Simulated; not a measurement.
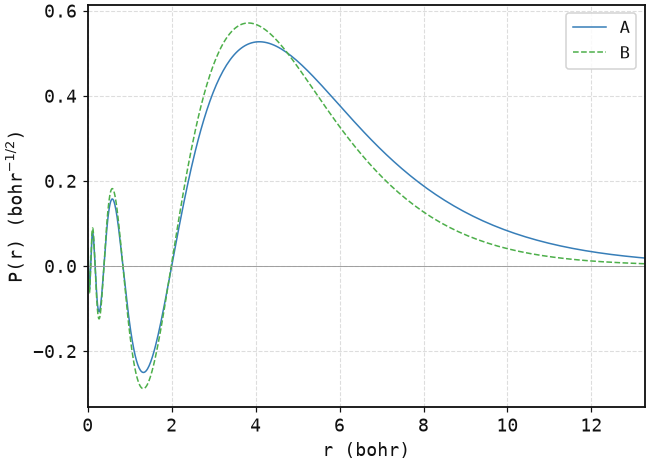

Two charge states of radium were computed: Ra in [Rn] 7s2; Ra⁺ in [Rn] 7s1 (high spin). The calculation used the in-house radial solver at this level: scalar-relativistic Kohn-Sham, PBE, spin-polarised, spherical densities, finite nucleus.

The plot shows P(r) = r R(r) of the 7s up orbital in both runs (large components where relativistic).

Which curve belongs to which run?

A is Ra in [Rn] 7s2 (⟨r⟩ = 4.74 bohr, eigenvalue −3.28 eV); B is Ra⁺ in [Rn] 7s1 (high spin) (⟨r⟩ = 4.28 bohr, eigenvalue −7.98 eV). Fewer electrons screen less, so the orbital shrinks.

Of two timed runs behind this, the shorter took 0.33 s of wall time and the longer 0.35 s, on one thread (processor not recorded).
